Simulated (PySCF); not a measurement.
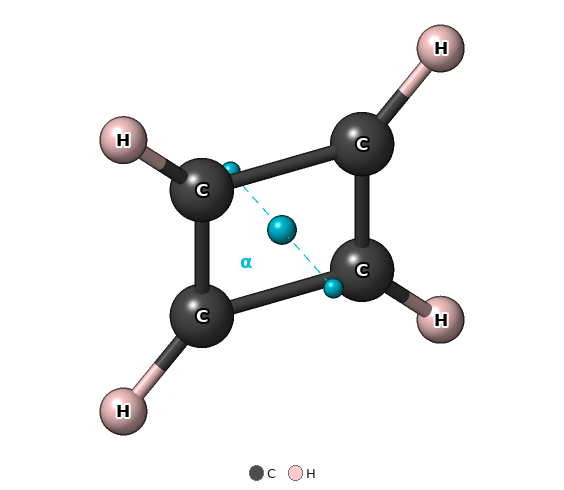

The small points mark where nucleus-independent chemical shifts (NICS) were computed: at the centre of each lettered ring and 1 Å above and below it. The computed structure is the end point of a PBE0-D3(BJ)/def2-SVP optimisation. No frequency run is at hand to confirm it as a minimum. Level of theory: GIAO ωB97X-D/pcSseg-2 NMR shielding, non-relativistic, gas phase (PySCF 2.14.0).

Give NICS(0), NICS(1) and the out-of-plane component NICS(1)zz for each ring (means of the two sides).

```
ring  members  NICS(0)  NICS(1)  NICS(1)zz
   α       C4     29.1     19.2       60.1
```

Values in ppm.

Question. What do the values say about the ring currents?

Answer. Ring α: paratropic, as in an antiaromatic ring. NICS is one index among several.

Time and hardware: the wB97X-D/pcSseg-2 NMR shielding run behind this (8 atoms in its input) took 14 s of wall time on one thread of Arm Neoverse V2, with a peak memory of 0.82 GiB. The host was shared with other jobs, which can slow a run.
